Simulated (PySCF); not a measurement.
# C$_{5}$H$_{13}$NSi: NMR shielding calculation

C$_{5}$H$_{13}$NSi, computed with GIAO PBE0/pcSseg-1 NMR shielding, non-relativistic, gas phase (PySCF 2.14.0).

The geometry comes from this level: GFN2-xTB. Figures and captions count atoms from 1; the log counts them from 0 in places.

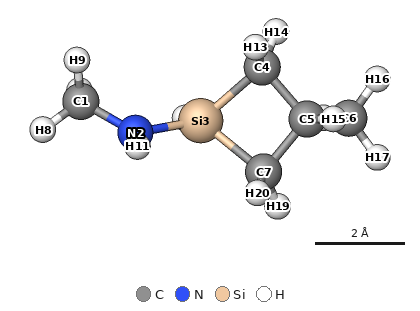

*The input geometry (ball-and-stick view, seen at a tilt; atoms are numbered from 1 in the order of the input).*

Bond lengths as drawn: C–C 1.52 to 1.55 Å, C–H 1.09 to 1.10 Å, C–N 1.44 Å, C–Si 1.90 to 1.92 Å, H–N 1.01 Å, H–Si 1.46 Å and N–Si 1.72 Å.

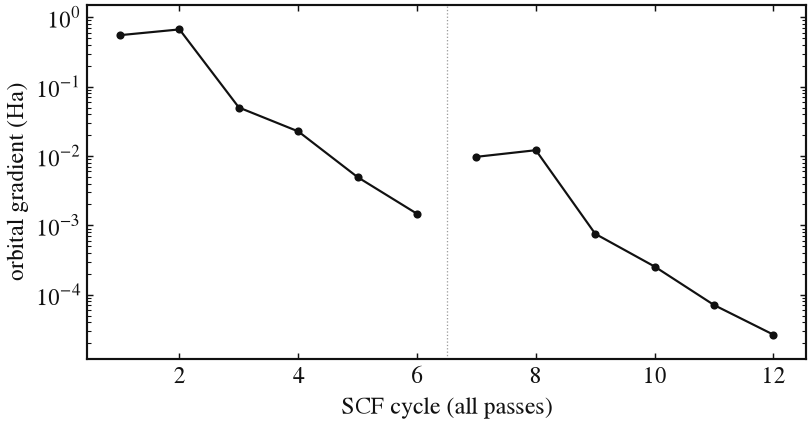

*Convergence of the self-consistent field: orbital gradient against the SCF cycle. The dotted line marks the change from a coarse to the final integration grid.*

The first 6 cycles use a coarse grid, the final grid takes over at cycle 7, and the field converges after 12 cycles in all.

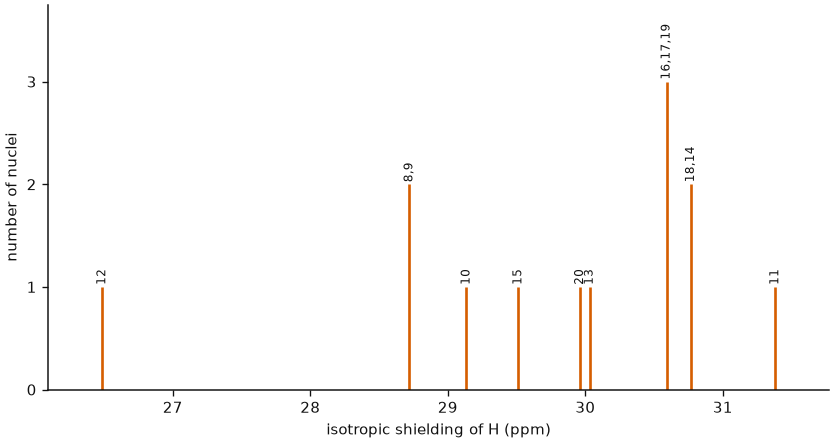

*Isotropic shieldings of the hydrogen nuclei in this fixed geometry, labelled by atom number; shielding grows to the right, so chemical shift grows to the left.*

The least shielded is H12 (26.5 ppm), the most shielded H11 (31.4 ppm).

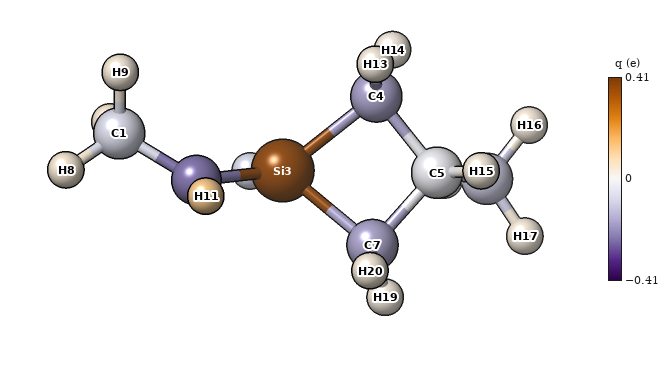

*Hirshfeld charges, as the colour of each atom (ball-and-stick view, seen at a tilt; atoms are numbered from 1 in the order of the input).*

By element: C −0.18 to −0.02, N −0.24, Si +0.39 and H −0.08 to +0.12 e.

The input that produced these results follows, with the program's output.

## Input file
```
{"job": {"kind": "nmr", "xc": "PBE0", "basis": "pcSseg-1"}, "charge": 0, "multiplicity": 1}
C      3.379098    -0.011071     0.092765
N      2.126236     0.638950    -0.198490
Si     0.629253    -0.185365    -0.345021
C     -0.635363    -0.448854     1.070806
C     -1.715491     0.298991     0.256377
C     -2.722907    -0.664213    -0.347935
C     -0.824951     0.939494    -0.828318
H      4.204712     0.547731    -0.352156
H      3.563843    -0.105528     1.168304
H      3.361764    -1.008511    -0.338192
H      2.117724     1.595610     0.121359
H      0.897879    -1.369609    -1.163863
H     -0.393659     0.076632     1.994546
H     -0.929548    -1.459847     1.344802
H     -2.249869     1.043810     0.853184
H     -3.296780    -1.163628     0.431074
H     -3.418574    -0.136586    -0.998390
H     -2.205864    -1.419313    -0.936339
H     -1.233064     0.842322    -1.830047
H     -0.659586     1.999664    -0.648408
```

The first line tells a small driver script what to run in PySCF; the rest is the geometry in Å.

Launch command:
```bash
OMP_NUM_THREADS=1 python <driver script> task.json out
```

## Log
```
coarse grid: 16176 points
cycle   1  E = -542.0143426716  dE =  6.691e-01  |g| = 5.519e-01  |ddm| = 3.870e+00
cycle   2  E = -541.9811777855  dE =  3.316e-02  |g| = 6.679e-01  |ddm| = 1.119e+00
cycle   3  E = -542.0919251975  dE = -1.107e-01  |g| = 4.998e-02  |ddm| = 6.568e-01
cycle   4  E = -542.0923718582  dE = -4.467e-04  |g| = 2.261e-02  |ddm| = 5.854e-02
cycle   5  E = -542.0924817799  dE = -1.099e-04  |g| = 4.949e-03  |ddm| = 1.847e-02
cycle   6  E = -542.0924866008  dE = -4.821e-06  |g| = 1.468e-03  |ddm| = 5.039e-03
final grid: 148800 points
cycle   7  E = -542.1331373680  dE = -3.812e-05  |g| = 9.730e-03  |ddm| = 2.710e-02
cycle   8  E = -542.1331240856  dE =  1.328e-05  |g| = 1.212e-02  |ddm| = 2.006e-02
cycle   9  E = -542.1331619818  dE = -3.790e-05  |g| = 7.550e-04  |ddm| = 1.147e-02
cycle  10  E = -542.1331621019  dE = -1.201e-07  |g| = 2.548e-04  |ddm| = 8.939e-04
cycle  11  E = -542.1331621167  dE = -1.480e-08  |g| = 7.108e-05  |ddm| = 2.592e-04
cycle  12  E = -542.1331621176  dE = -8.690e-10  |g| = 2.656e-05  |ddm| = 6.976e-05
converged SCF energy = -542.1331621176

GIAO shielding tensors (ppm)
atom      isotropic    diamagn.    paramagn.     s11        s22        s33       span
  0 C      153.739     240.128     -86.389    131.531    142.727    186.960     55.428
  1 N      233.311     324.881     -91.570    211.090    233.416    255.427     44.337
  2 Si     354.887     880.621    -525.734    312.203    330.255    422.203    110.001
  3 C      154.695     256.631    -101.935    123.105    157.600    183.380     60.275
  4 C      162.193     252.509     -90.316    156.712    162.995    166.871     10.159
  5 C      157.539     247.692     -90.154    134.803    156.536    181.277     46.474
  6 C      159.341     255.854     -96.513    123.799    156.405    197.820     74.022
  7 H       28.719      25.611       3.108     23.522     26.418     36.217     12.695
  8 H       28.722      27.271       1.451     23.217     27.020     35.929     12.712
  9 H       29.136      27.677       1.459     25.122     27.669     34.616      9.494
 10 H       31.381      34.612      -3.231     21.930     31.819     40.394     18.463
 11 H       26.487      30.803      -4.316     22.402     26.589     30.468      8.066
 12 H       30.031      33.837      -3.805     26.742     28.255     35.097      8.355
 13 H       30.774      33.730      -2.957     26.378     29.480     36.463     10.084
 14 H       29.513      33.230      -3.717     25.637     27.402     35.499      9.863
 15 H       30.564      29.510       1.054     26.262     27.987     37.444     11.183
 16 H       30.585      29.429       1.156     26.281     28.017     37.459     11.178
 17 H       30.761      31.015      -0.254     27.461     30.177     34.645      7.183
 18 H       30.622      33.350      -2.729     26.245     29.149     36.471     10.226
 19 H       29.961      33.883      -3.923     26.566     28.362     34.954      8.387
```

## Results in brief

- outcome: converged
- total energy: −542.133162 hartree
- HOMO: −6.51 eV
- LUMO: 0.99 eV
- dipole moment: 1.32 D
- isotropic shielding, C: 153.7 to 162.2 ppm
- isotropic shielding, N: 233.3 ppm
- isotropic shielding, Si: 354.9 ppm
- isotropic shielding, H: 26.5 to 31.4 ppm
- hardware: 1 CPU thread, shared host
- wall time: 27 s
- peak memory: 0.93 GiB

Hardware: one thread of Intel Xeon Platinum 8488C. The machine was shared with other jobs.
